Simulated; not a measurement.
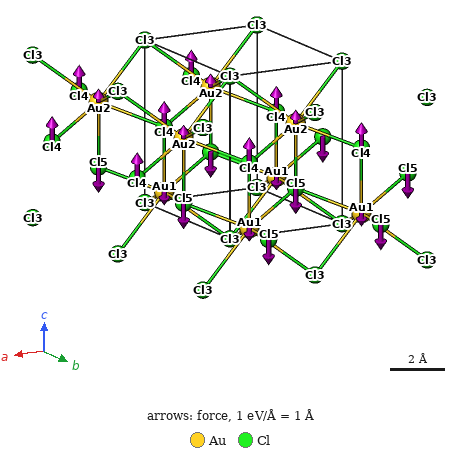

Starting geometry of crystalline Au$_{2}$Cl$_{3}$ (built on the A-type sesquioxide_164 type) (coarse preliminary run) with the computed forces as purple arrows. A ball-and-stick model of the cell of the calculation, repeated 2 × 2 × 1 with one cell outlined, seen from a free direction.

Case: A-type sesquioxide type (P-3m1, No. 164).

Level of theory: DFT PBE, scalar-relativistic, plane waves, PAW. Set-up: plane-wave cutoff 420 eV; k-point mesh 6 × 6 × 4; occupations gaussian; smearing width 0.1 eV; no spin polarisation; cell and atoms relaxed; force threshold 0.04 eV/Å; at most 70 steps.

What follows when this structure is relaxed?

It isn't relaxed: the largest force vector, on Cl atoms, is 1.09 eV/Å. The atoms end up moving mostly along the starting forces (cosine between the two patterns 0.94). The largest moves relative to the cell, 0.57 Å, are those of Au1 and Au2. Au2 goes along +c. Largest moves by element: Au 0.57 Å, Cl 0.52 Å. The drawn cell changes as follows: a = b 4.364 → 4.065 Å (−6.9 %), c 6.790 → 8.941 Å (+31.7 %); the volume changes by +14.2 %. Some distances before and after: Au1–Cl4 2.716 → 4.666 Å, Au1–Cl3 3.019 → 2.850 Å, Au1–Cl5 2.628 → 2.567 Å. Near contacts open: Au1–Cl4 (2.72 → 4.67 Å), Au2–Cl5 (2.72 → 4.67 Å). Among the angles between lasting bonds that change: Au1–Cl5–Au1 112.3° → 104.7°, Cl5–Au1–Cl5 112.3° → 104.7°. The space group stays P-3m1 (No. 164). Over 10 accepted moves (12 points after the start) the energy falls by 183 meV per atom. The largest force component goes from 1.1 to 0.0057 eV/Å. Pressure: 0.94 GPa at the start and 0.01 GPa at the end. The SCF was repeated twice at an unchanged geometry on a basis and grid sized afresh for the cell, which shifted the energy by 5.0 meV per atom at most.

Limits of the set-up: an odd number of electrons was run without spin polarisation, which fails if the electron would localise.

Timing: the PBE cell relaxation behind this (5 atoms in its input) took 68 s (wall time) on one thread of Arm Neoverse V2, with a peak memory of 0.41 GiB. Command: `dft run input.yaml --threads 1 --pin off --max-ram 2560MiB --backend cpu --events-out ev --progress --plain --runs-dir out`. The host was shared with other jobs. The program was a development build.
